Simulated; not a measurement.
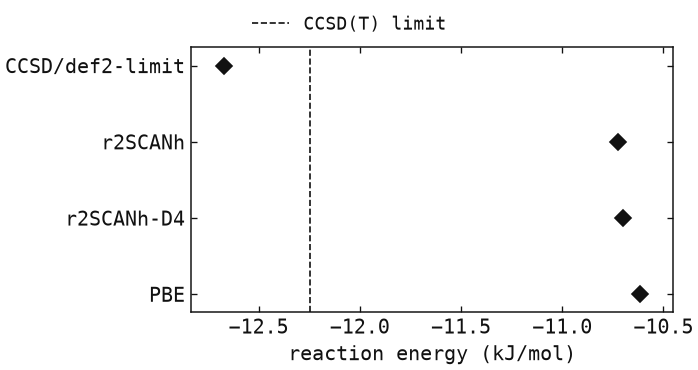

Electronic reaction energy of GeSiH₆S ([SiH3][S][GeH3]) + GeH₄Se ([GeH3][SeH]) → Ge₂H₆Se ([GeH3][Se][GeH3]) + SiH₄S ([SiH3]S) (SMILES in brackets) at several levels (functionals in def2-TZVPP unless a basis is named), isolated molecules at PBE0-D4 triple-zeta geometries, minima by their frequencies, no zero-point or thermal terms. The line is frozen-core CCSD(T) at the basis limit (MP2 extrapolated from triple and quadruple zeta, plus CCSD(T) less MP2 in a smaller set). No dispersion term is added to r2SCANh and PBE.

**Which level comes closest to the line (CCSD(T) limit), and which misses most?**

Closest CCSD/def2-limit (−12.7 kJ/mol), against −12.2 kJ/mol; farthest PBE (−10.6 kJ/mol).

**Give the values.**

| level | kJ/mol | less CCSD(T) limit |
| --- | --- | --- |
| CCSD/def2-limit | −12.7 | −0.4 |
| r2SCANh | −10.7 | 1.5 |
| r2SCANh-D4 | −10.7 | 1.5 |
| PBE | −10.6 | 1.6 |
| CCSD(T) limit | −12.2 | 0.0 |

Note: no scalar relativity up to krypton; outer-core shells are correlated without core-valence functions, which makes the correlated values less sure.
